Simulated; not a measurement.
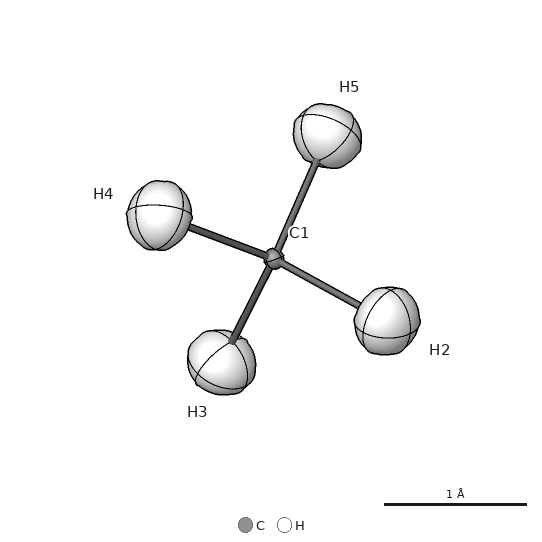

Displacement ellipsoids at the 50 % level, enlarged 2 times, from the internal vibrations of the free molecule (harmonic, no overall translation or rotation; no half-axis is drawn under 0.075 Å). Vibrations computed with RKS PBE0-D4/def2-TZVP. Temperature: 200 K.

Give the displacement parameters, one line for each set of equivalent atoms.

```
          atom  U_eq (Å²)   rms amplitudes (Å)
            C1    0.00021  0.014, 0.014, 0.014
H2, H3, H4, H5     0.0061  0.071, 0.081, 0.081
```

Time and hardware: the PBE0-D4/def2-TZVP vibrational analysis behind this (5 atoms in its input) took 1.5 s (wall time) on 4 threads of AMD EPYC 7R13. The host was shared with other jobs. The program was a development build.
